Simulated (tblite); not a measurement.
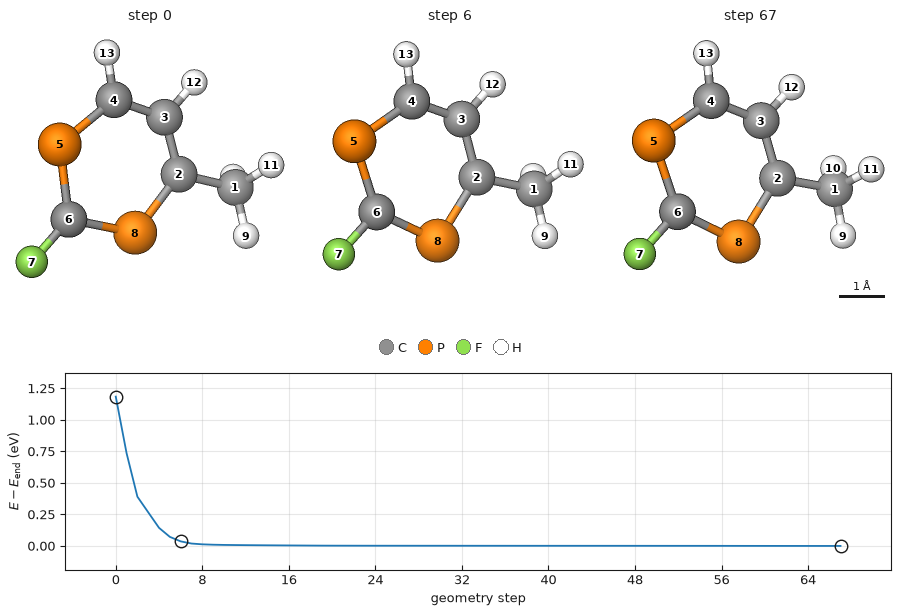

Frames of a relaxation of C5H5FP2, marked on the history of the run. A ball-and-stick model, seen at a tilt.

Method: tblite, GFN2-xTB geometry optimisation, gas phase. 

Describe the path.

C6 moves most after the best rigid fit: 0.27 Å. Largest moves by element: C 0.27 Å, F 0.26 Å, H 0.24 Å, P 0.22 Å. Among the contacts that change: P5–P8 2.855 → 3.204 Å, C1–H9 1.126 → 1.088 Å, C6–P8 1.760 → 1.738 Å, C2–C3 1.365 → 1.386 Å. Bond angles that change, for instance: P5–C6–P8 109.8° → 134.5°, C2–P8–C6 120.1° → 101.5°, C4–P5–C6 116.2° → 100.1°. The energy falls by 1.185 eV in 67 geometry steps. From step 0 to 6: C6 moves most (0.26 Å), energy −1.148 eV. From step 6 to 67: H10 moves most (0.19 Å), energy −0.036 eV.

```json
{"step": "0", "E − E(0), eV": "0.0000"}
{"step": "1", "E − E(0), eV": "-0.4487"}
{"step": "2", "E − E(0), eV": "-0.7938"}
{"step": "3", "E − E(0), eV": "-0.9175"}
{"step": "4", "E − E(0), eV": "-1.0409"}
{"step": "5", "E − E(0), eV": "-1.1126"}
{"step": "6", "E − E(0), eV": "-1.1482"}
{"step": "7", "E − E(0), eV": "-1.1654"}
{"step": "8", "E − E(0), eV": "-1.1717"}
{"step": "9", "E − E(0), eV": "-1.1747"}
{"step": "10", "E − E(0), eV": "-1.1764"}
{"step": "13", "E − E(0), eV": "-1.1788"}
{"step": "16", "E − E(0), eV": "-1.1805"}
{"step": "19", "E − E(0), eV": "-1.1820"}
{"step": "22", "E − E(0), eV": "-1.1825"}
{"step": "25", "E − E(0), eV": "-1.1828"}
{"step": "28", "E − E(0), eV": "-1.1829"}
{"step": "31", "E − E(0), eV": "-1.1830"}
{"step": "34", "E − E(0), eV": "-1.1832"}
{"step": "37", "E − E(0), eV": "-1.1832"}
{"step": "40", "E − E(0), eV": "-1.1833"}
{"step": "43", "E − E(0), eV": "-1.1834"}
{"step": "46", "E − E(0), eV": "-1.1834"}
{"step": "49", "E − E(0), eV": "-1.1835"}
{"step": "52", "E − E(0), eV": "-1.1836"}
{"step": "55", "E − E(0), eV": "-1.1838"}
{"step": "58", "E − E(0), eV": "-1.1840"}
{"step": "61", "E − E(0), eV": "-1.1842"}
{"step": "64", "E − E(0), eV": "-1.1844"}
{"step": "67", "E − E(0), eV": "-1.1845"}
```

Time and hardware: the GFN2-xTB geometry optimisation behind this (13 atoms in its input) took 0.35 s on one thread of Arm Neoverse V2, with a peak memory of 0.18 GiB. The host was shared with other jobs, which can slow a run.
